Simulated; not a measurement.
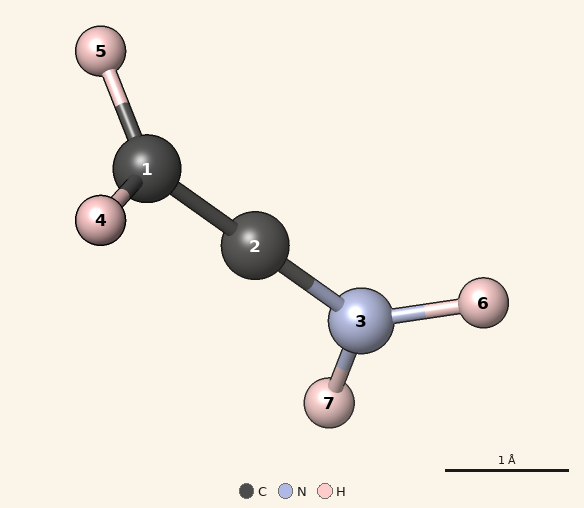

The atoms are numbered. State: charge +1, singlet. The computed structure is the end point of a PBE0-D4/def2-TZVP optimisation. No frequency run is at hand to confirm it as a minimum.

Estimate the angles C2–C1–H4, H4–C1–H5, C1–C2–N3, C2–N3–H6, H6–N3–H7.

```csv
angle,degrees
C2–C1–H4,120.2
H4–C1–H5,119.5
C1–C2–N3,180.0
C2–N3–H6,121.4
H6–N3–H7,117.1
```

Time and hardware: the PBE0-D4/def2-TZVP run behind this (7 atoms in its input) took 8 s (wall time) on 2 threads of Arm Neoverse V1. The host was shared with other jobs. The program was a development build.
